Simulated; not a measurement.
**CH3BOSe: geometry optimisation**

Aim: relax CH3BOSe at this level.

Method: RKS PBE-D4/def2-SVP; program: unnamed code.

### Step 1. Where the work starts

SMILES `[SeH]C1BO1`, 7 atoms, charge 0, spin multiplicity 1.

Atoms are counted from 1 here; the program's logs count them from 0.

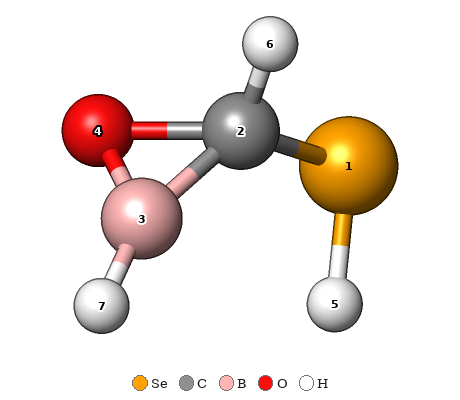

The starting geometry (selenium orange, carbon grey, boron pink, oxygen red, hydrogen white); atoms are numbered from 1 in the order of the file.

Geometry (Å):

```xyz
7

Se   -1.62017    0.74813   -0.77438
C    -0.31125    0.18143    0.51821
B     1.02449   -0.48354    0.20348
O     0.04583   -1.32395    0.55521
H    -0.67755    0.80618   -1.92501
H    -0.57486    0.54797    1.52525
H     2.17481   -0.54431   -0.14846
```

### Step 2. Relaxation

The input, input.yaml:

```yaml
crystal:
  periodic: [false, false, false]
  atoms:
    - { symbol: Se, position_ang: [-1.620174, 0.748134, -0.774384] }
    - { symbol: C, position_ang: [-0.311254, 0.181428, 0.518213] }
    - { symbol: B, position_ang: [1.024495, -0.483541, 0.203483] }
    - { symbol: O, position_ang: [0.045829, -1.323951, 0.555211] }
    - { symbol: H, position_ang: [-0.67755, 0.806178, -1.925008] }
    - { symbol: H, position_ang: [-0.57486, 0.547967, 1.525249] }
    - { symbol: H, position_ang: [2.174814, -0.544314, -0.148464] }
basis:
  gaussian: { orbitals: def2-SVP }
hamiltonian:
  xc: pbe
  dispersion: d4
output:
  forces: true
relax:
  f_tol: 0.003
  max_steps: 120
```

Launch:

```console
dft run input.yaml --threads 1 --pin off --max-ram 2560MiB --backend cpu --events-out ev --progress --plain --runs-dir out
```

Standard output (excerpt; [...] marks lines left out):

```text
Warning: RAYON_NUM_THREADS=1 ignored (pool sized by the plan → 1); use --threads N
[...]
Functional definition: PBE
[...]
975 factors; their error is unknown
[...]
mean field -69132.88364504 eV, -2540.5866140036 hartree, gradient 2.9e-5 eV, S^2 0.000000; 0 other end points of the search recorded, 0 dependent functions left out
[...]
reference -69132.88367478 eV, -2540.5866150966 hartree; 28, 28 occupied and 61, 61 virtual orbitals, 975 factors
relax step   1: F+E_penalty+E_count = -69133.01969677 eV  Δ(F+E_penalty+E_count) = +0.000e0 eV  max|allowed force component| = 2.440e-2 eV/Å  Δτ_max = 0.0000 Å  (27 SCF iters, accepted)
[...]
relax step   2: F+E_penalty+E_count = -69133.01972800 eV  Δ(F+E_penalty+E_count) = -3.123e-5 eV  max|allowed force component| = 7.069e-3 eV/Å  Δτ_max = 0.0011 Å  (20 SCF iters, accepted)
[...]
relax step   3: F+E_penalty+E_count = -69133.01973043 eV  Δ(F+E_penalty+E_count) = -2.431e-6 eV  max|allowed force component| = 2.921e-3 eV/Å  Δτ_max = 0.0006 Å  (19 SCF iters, accepted)
975 factors; their error is unknown
[...]
mean field -69132.88367716 eV, -2540.5866151842 hartree, gradient 4.1e-5 eV, S^2 0.000000; 1 other end points of the search recorded, 0 dependent functions left out
[...]
reference -69132.88370690 eV, -2540.5866162771 hartree; 28, 28 occupied and 61, 61 virtual orbitals, 975 factors
Total energy: -69133.01976017 eV, -2540.5916161423 hartree
Atom 0 at    -1.619647     0.748339    -0.774863 Å, force    -0.000050     0.000105     0.000968 eV/Å
Atom 1 at    -0.311339     0.181523     0.517911 Å, force    -0.002547    -0.001297     0.000808 eV/Å
Atom 2 at     1.024676    -0.483626     0.203608 Å, force     0.000248    -0.002114    -0.000651 eV/Å
Atom 3 at     0.046039    -1.323505     0.555769 Å, force     0.001003     0.002921     0.000243 eV/Å
Atom 4 at    -0.677718     0.806042    -1.923909 Å, force     0.000752     0.000246    -0.001725 eV/Å
Atom 5 at    -0.575531     0.547605     1.524929 Å, force     0.000533    -0.000211     0.000286 eV/Å
Atom 6 at     2.174819    -0.544478    -0.149143 Å, force     0.000062     0.000351     0.000071 eV/Å
Dipole moment:     0.173979     0.192857    -0.033328 e Å
```

It took 9.8 s on 1 thread of Arm Neoverse V1, shared host; peak memory 0.14 GiB.

Step by step:

| step | energy from step 1 (eV) | largest force component (eV/Å) |
| --- | --- | --- |
| 1 | 0.0000 | 0.0244 |
| 2 | 0.0000 | 0.0071 |
| 3 | 0.0000 | 0.0029 |

Bonds that changed most:

| bond | before (Å) | after (Å) | change (Å) |
| --- | --- | --- | --- |
| Se1–H5 | 1.489 | 1.487 | -0.002 |
| Se1–C2 | 1.925 | 1.925 | -0.000 |
| C2–O4 | 1.548 | 1.547 | -0.000 |
| B3–O4 | 1.337 | 1.337 | -0.000 |
| C2–B3 | 1.525 | 1.525 | +0.000 |
| B3–H7 | 1.204 | 1.205 | +0.000 |
| C2–H6 | 1.104 | 1.104 | -0.000 |

### Step 3. Summary of results

| quantity | value |
| --- | --- |
| energy gained | 0.0000 eV |
| root mean square move | 0.001 Å |
| dipole moment | 1.26 D |

What this shows: Bond lengths: Se1–C2 1.925 Å, Se1–H5 1.487 Å, C2–B3 1.525 Å, C2–O4 1.547 Å, C2–H6 1.104 Å, B3–O4 1.337 Å, B3–H7 1.205 Å. Angles: C2–Se1–H5 95.7°, Se1–C2–B3 125.8°, Se1–C2–O4 117.4°, Se1–C2–H6 110.6°, B3–C2–O4 51.6°, B3–C2–H6 122.8°, O4–C2–H6 110.8°, C2–B3–O4 65.1°, C2–B3–H7 156.7°, O4–B3–H7 138.1°, C2–O4–B3 63.4°. No frequencies were computed here.
